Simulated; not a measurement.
# Run report: CH₉NOSi, molecular dynamics

The run: molecular dynamics of CH₉NOSi. Method and program: UKS BHLYP/STO-3G.

It belongs to a series of runs on one base structure; here: dynamics from the start.

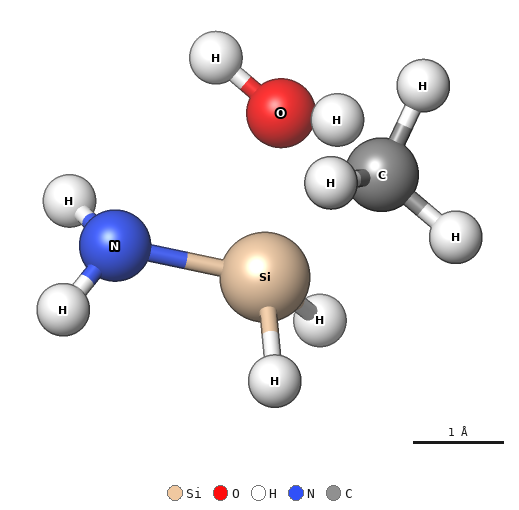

*The starting structure (ball-and-stick view, seen at a tilt).*

The input
```yaml
crystal:
  periodic: [false, false, false]
  atoms:
    - { symbol: Si, position_ang: [-0.1347, -0.8368, -0.0942] }
    - { symbol: O, position_ang: [-1.5081, 0.6207, 0.4282] }
    - { symbol: H, position_ang: [0.982, -1.6133, -0.6894] }
    - { symbol: H, position_ang: [-1.3227, -1.5009, -0.6119] }
    - { symbol: "N", position_ang: [0.4135, -0.8326, 1.5425] }
    - { symbol: H, position_ang: [-0.5963, 1.0266, -0.3686] }
    - { symbol: C, position_ang: [0.5197, 0.9179, -1.2022] }
    - { symbol: H, position_ang: [-1.4655, 1.0273, 1.292] }
    - { symbol: H, position_ang: [1.104, -1.5125, 1.8113] }
    - { symbol: H, position_ang: [-0.2525, -0.7009, 2.2853] }
    - { symbol: H, position_ang: [0.2097, 1.96, -1.3556] }
    - { symbol: H, position_ang: [1.5431, 0.9717, -0.8484] }
    - { symbol: H, position_ang: [0.508, 0.4728, -2.189] }
magnetization:
  spin_polarized: true
basis:
  gaussian: { orbitals: STO-3G }
hamiltonian:
  xc: bhlyp
md:
  timestep: 0.5
  n_steps: 150
  ensemble: nve
  temperature: 600.0
  initial_velocities: maxwell_boltzmann
  seed: 66260
```

Launch command:
```bash
dft run input.yaml --threads 1 --pin off --max-ram 2048MiB --backend cpu --events-out ev --progress --plain --runs-dir out
```

Output
```
Error: YAML parse error: error: line 22 column 7: hamiltonian.xc: unknown variant `bhlyp`, expected one of `lda`, `lda-pw`, `pw92`, `pbe`, `pbesol`, `rpbe`, `revpbe`, `blyp`, `pbe0`, `revpbe0`, `b3lyp`, `b3lyp5`, `hse06`, `wpbeh`, `hiss`, `lc_wpbe`, `cam_b3lyp`, `hf`, `r2scan`, `r2scanh`, `r2scan0`, `r2scan50`
  --> <input>:22:7
   |
20 |   gaussian: { orbitals: STO-3G }
21 | hamiltonian:
22 |   xc: bhlyp
   |       ^ hamiltonian.xc: unknown variant `bhlyp`, expected one of `lda`, `lda-pw`, `pw92`, `pbe`, `pbesol`, `rpbe`, `revpbe`, `blyp`, `pbe0`, `revpbe0`, `b3lyp`, `b3lyp5`, `hse06`, `wpbeh`, `hiss`, `lc_wpbe`, `cam_b3lyp`, `hf`, `r2scan`, `r2scanh`, `r2scan0`, `r2scan50`
23 | md:
24 |   timestep: 0.5
   |
```

Outcome

- outcome: refused by the program
- hardware: 1 CPU thread, shared host

Diagnosis

The program refused the input: “YAML parse error: error: line 22 column 7: hamiltonian.xc: unknown variant `bhlyp`, expected one of `lda`, `lda-pw`, `pw92`, `pbe`, `pbesol`, `rpbe`, `revpbe`, `blyp`, `pbe0`, `revpbe0`, `b3lyp`, `b3lyp5`, `hse06`, `wpbeh`, `hiss`, `lc_wpbe`, `cam_b3lyp`, `hf`, `r2scan`, `r2scanh`, `r2scan0`, `r2scan50` --> …”

Run time: the BHLYP/STO-3G dynamics run behind this (13 atoms in its input) lasted 0.01 s of wall time on one thread (processor not recorded). The program was a development build.
